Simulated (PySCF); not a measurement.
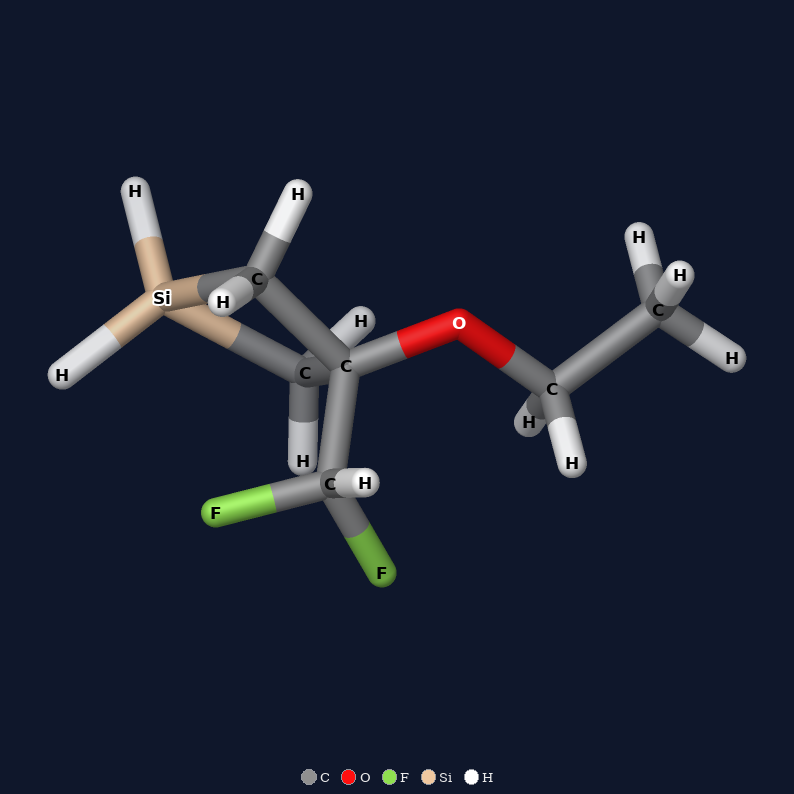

Computed geometry: GFN2-xTB optimisation. No frequency run is at hand to confirm it as a minimum. Level of theory: PBE0/pcSseg-1, gas phase (PySCF 2.14.0).

What does the calculation give?

The species is C6H12F2OSi (`CCOC1(C(F)F)C[SiH2]C1`).
- dipole moment: 1.08 D
- HOMO energy (Kohn–Sham orbital): −7.49 eV
- LUMO energy (Kohn–Sham orbital): 0.34 eV
- HOMO–LUMO gap: 7.83 eV

The geometry is semi-empirical. Around Si such bond lengths and angles can be off by a tenth of an ångström or more and by several degrees, and values that hang on the shape move with them.

Timing: the PBE0/pcSseg-1 NMR shielding run behind this (22 atoms in its input) needed 2.4 min of wall time on one thread of Intel Xeon at 2.5 GHz, with a peak memory of 1.1 GiB. The host was shared with other jobs, which can slow a run.
